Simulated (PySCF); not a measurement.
C3H6B2 (SMILES BBC1=CC1)

Input

```
{"job": {"kind": "uv", "xc": "wB97X-D", "basis": "def2-SVPD", "nstates": 8, "ntriplets": 3}, "charge": 0, "multiplicity": 1}
B      2.128366    -0.145086     0.502083
B      0.985963     0.587063    -0.400212
C     -0.433746     0.092722    -0.465979
C     -1.504173    -0.493362    -0.940448
C     -1.681798     0.026927     0.430145
H      2.305611     0.119514     1.631351
H      2.852170    -0.958458     0.065826
H      1.229581     1.554199    -1.028330
H     -1.952809    -1.082536    -1.700448
H     -2.223448     0.951732     0.599975
H     -1.700294    -0.650045     1.280073
```

Command:

```sh
OMP_NUM_THREADS=1 python probes_run.py task.json out
```

Geometry: GFN2-xTB.

Computed with wB97X-D/def2-SVPD, SCF density, gas phase (PySCF).

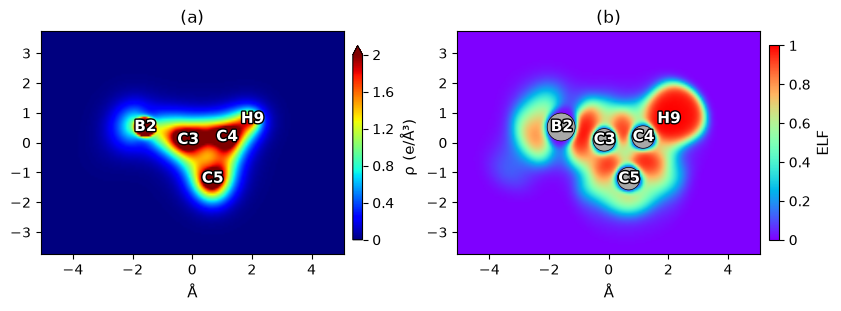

Figure 1. (a) total electron density; (b) ELF on the plane of atoms B2, C3 and C5. Grey discs cover the atomic cores in the ELF map.

> What do the fields say about this system?

Atoms in the plane: B, C and H. C–C (1.31 Å): ρ at the midpoint is about 2.2 e/Å³; the ELF peaks at about 0.85 between the atoms: a multiple bond. C–B (1.50 Å): the density is about 1.5 e/Å³ at the midpoint; the ELF peaks at about 0.95 between the atoms, as expected for localised, covalent bonding. C–H (1.06 Å): ρ is about 2 e/Å³ halfway; the ELF climbs to about 1 towards the hydrogen, as it does in any bond to H; a covalent bond by its length. C–C (1.48 Å): ρ at the midpoint is about 1.6 e/Å³; the ELF peaks at about 0.85 between the atoms (a shared electron pair).

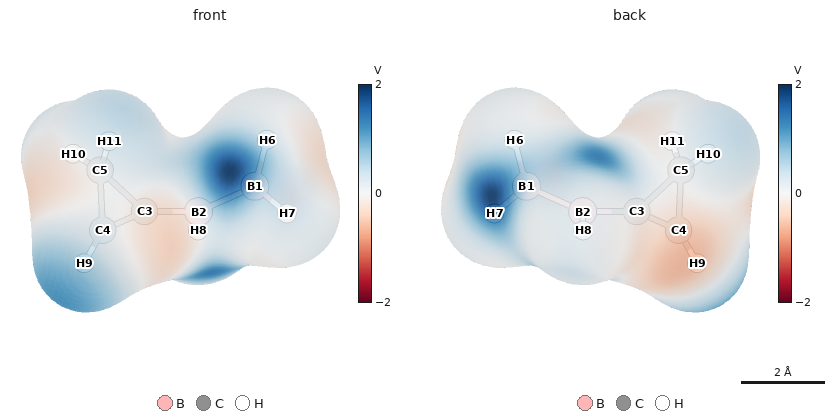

Figure 2. The electrostatic potential painted on the density surface at 0.002 e/bohr³, seen from the front and from behind; the colour scale runs from red (negative) to blue (positive).

> Which sites attract a positive test charge, and which a negative one?

A positive charge is drawn to the negative regions and a negative charge to the positive ones. The most negative region (about −0.6 V) lies over the π face of C3 and C4, the most positive (about +1.9 V) over B1.

> How polar is the molecule by this calculation?

Its dipole moment is 0.31 D.

Cost: the TDDFT wB97X-D/def2-SVPD run behind this (11 atoms in its input) needed 30 s of wall time on one thread of Arm Neoverse N1, with a peak memory of 0.6 GiB. The host was shared with other jobs.
